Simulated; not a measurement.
Run report: C4H12Ge, single-point calculation

System: C4H12Ge, SMILES [CH3][Ge]([CH3])([CH3])[CH3].
Method: HF/def2-TZVPP, RHF.

The geometry comes from this level: PBE0-D4/def2-TZVP.

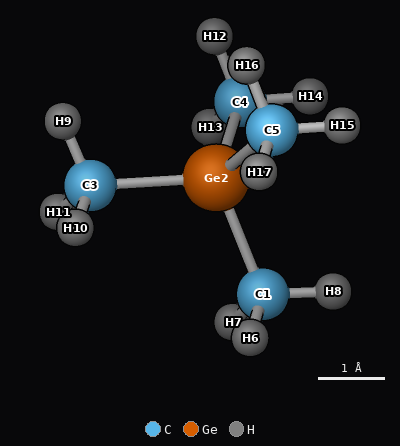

**Figure 1.** The input geometry (ball-and-stick view, seen at a tilt; atoms are numbered from 1 in the order of the input). Sticks mark near contacts.

Input file:
```yaml
crystal:
  periodic: [false, false, false]
  atoms:
    - {symbol: C, position_ang: [-0.367480, 0.718160, -1.784830]}
    - {symbol: Ge, position_ang: [-0.000050, 0.000060, 0.000040]}
    - {symbol: C, position_ang: [1.899890, 0.229070, 0.417460]}
    - {symbol: C, position_ang: [-0.452680, -1.905120, 0.043200]}
    - {symbol: C, position_ang: [-1.079730, 0.957890, 1.324170]}
    - {symbol: H, position_ang: [-0.121990, 1.781080, -1.830470]}
    - {symbol: H, position_ang: [0.225690, 0.197440, -2.539250]}
    - {symbol: H, position_ang: [-1.422960, 0.599720, -2.037950]}
    - {symbol: H, position_ang: [2.126410, -0.165000, 1.410210]}
    - {symbol: H, position_ang: [2.173880, 1.285800, 0.398230]}
    - {symbol: H, position_ang: [2.520450, -0.298470, -0.309700]}
    - {symbol: H, position_ang: [-0.254160, -2.325970, 1.030950]}
    - {symbol: H, position_ang: [0.138530, -2.458280, -0.689380]}
    - {symbol: H, position_ang: [-1.509500, -2.055290, -0.186490]}
    - {symbol: H, position_ang: [-2.144060, 0.843090, 1.109260]}
    - {symbol: H, position_ang: [-0.889920, 0.572200, 2.327840]}
    - {symbol: H, position_ang: [-0.842310, 2.023590, 1.316720]}
basis:
  gaussian:
    orbitals: def2-TZVPP
hamiltonian:
  xc: hf
```

Hardware: 1 thread of Arm Neoverse V2, 24 GiB of memory available, shared host.

Command:
```bash
dft run input.yaml --threads 1 --pin off --max-ram 3480MiB --events-out events.jsonl --progress --plain --runs-dir runs
```

Log:
```
Functional definition: HF
  name "HF"
  exchange = exact_x
  correlation = 0
2105 factors; their error is unknown
mean field evaluation 1: about -60781.9381 eV, gradient 4.4e1 eV
mean field evaluation 2: about -60786.0413 eV, gradient 1.7e1 eV
mean field evaluation 4: about -60786.7503 eV, gradient 1.6e0 eV
mean field evaluation 8: about -60786.7559 eV, gradient 4.6e-2 eV
mean field -60787.89029858 eV, -2233.9137649609 hartree, gradient 1.5e-5 eV, S^2 0.000000; 0 other end points of the search recorded, 0 dependent functions left out
reference -60787.89029858 eV, -2233.9137649609 hartree; 34, 34 occupied and 306, 306 virtual orbitals, 2105 factors
Total energy: -60787.89029858 eV, -2233.9137649609 hartree
```

Results in brief:

| quantity | value |
| --- | --- |
| outcome | converged |
| total energy | −2233.913765 hartree |
| basis functions | 340 |
| SCF solution under orbital rotations | stable |
| wall time | 11 s |
| peak memory | 0.89 GiB |
